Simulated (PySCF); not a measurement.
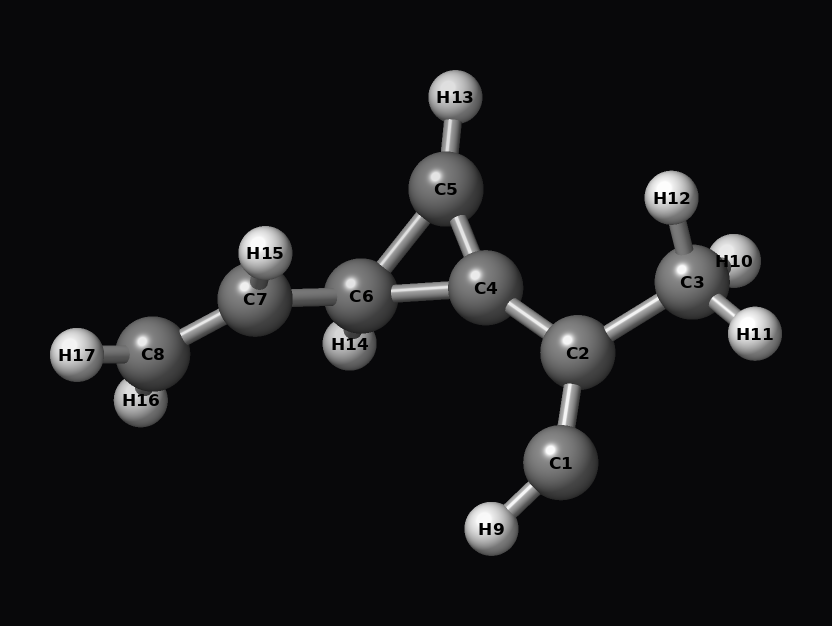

The species is neutral and a spin doublet. The geometry was computed by an optimisation with GFN2-xTB. No frequency run is at hand to confirm it as a minimum. Level of theory: UKS B3LYP, pcH-1 on C H, non-relativistic (PySCF 2.14.0). Fermi-contact and spin-dipolar terms alone, no spin-orbit part.

Which nucleus has the largest dipolar (anisotropic) hyperfine coupling?

13C at C1: principal values −85.4, −57.9, 143.3 MHz.

List the isotropic and dipolar parts for the nuclei with the largest dipolar parts, one of each equivalent set.

```json
{"atom": "C1", "isotope": "13C", "a_iso (MHz)": "327.9", "dipolar part (MHz)": "−85.4, −57.9, 143.3"}
{"atom": "H9", "isotope": "1H", "a_iso (MHz)": "44.0", "dipolar part (MHz)": "−33.0, −8.9, 42.0"}
{"atom": "C2", "isotope": "13C", "a_iso (MHz)": "−0.5", "dipolar part (MHz)": "−20.2, 3.3, 16.9"}
{"atom": "C5", "isotope": "13C", "a_iso (MHz)": "7.6", "dipolar part (MHz)": "−11.1, 2.9, 8.2"}
{"atom": "H11", "isotope": "1H", "a_iso (MHz)": "−2.9", "dipolar part (MHz)": "−6.3, −2.7, 9.0"}
{"atom": "C3", "isotope": "13C", "a_iso (MHz)": "49.1", "dipolar part (MHz)": "−4.7, −4.1, 8.8"}
{"atom": "C4", "isotope": "13C", "a_iso (MHz)": "99.6", "dipolar part (MHz)": "−6.9, −0.1, 7.1"}
{"atom": "H10", "isotope": "1H", "a_iso (MHz)": "−8.1", "dipolar part (MHz)": "−3.1, −2.0, 5.1"}
```

Timing: the PySCF run behind this (17 atoms in its input) took 69 s of wall time on one thread of Intel Xeon Platinum 8488C, with a peak memory of 0.97 GiB. The host was shared with other jobs, which can slow a run.
